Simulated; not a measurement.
# Layer-resolved density of states of O/Ta(100)

The density of states of O/Ta(100), projected onto the atoms of each layer (RPBE, 5 × 5 k-points in the plane). Symbols along the top name the layers, the dashed line is the Fermi level. The brightest or darkest 1 % of values share one colour.

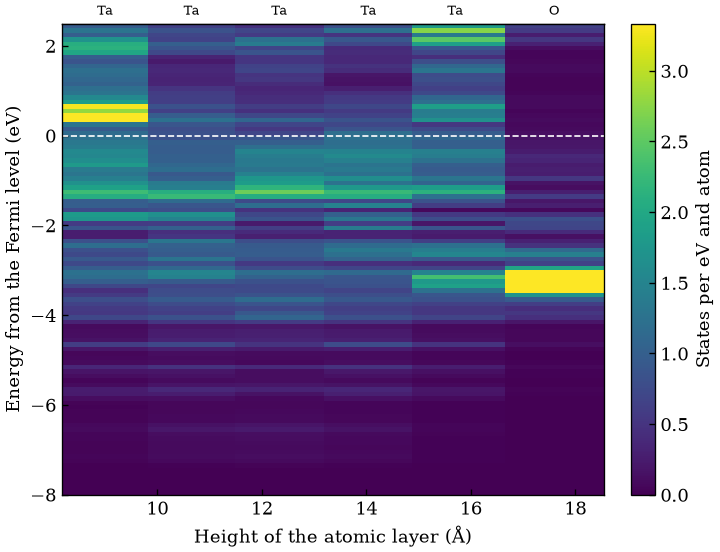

The filled O states in this window gather around −3.3 eV: 79 % of them lie within 0.75 eV of it. Within 1 eV of the Fermi level the Ta layer at 9.0 Å has the most states, 1.77 per eV and atom, and the O layer at 17.6 Å the fewest, 0.18. There is one O atom to 21.9 Å² of surface. O sits on the upper face alone, on top of metal atoms; whether it would rather sit elsewhere isn't told here. The lower face is bare. Only some of the empty bands were computed, so the map stops below the last of them and may lack states near its top. Spin–orbit coupling is left out.

Cost of the run (relaxation of atoms and DOS, RPBE, Ta10O, 22 atoms, k-mesh 5×5×1, cutoff 420 eV): 5 min of wall time on 4 threads of Arm Neoverse V2, shared host.
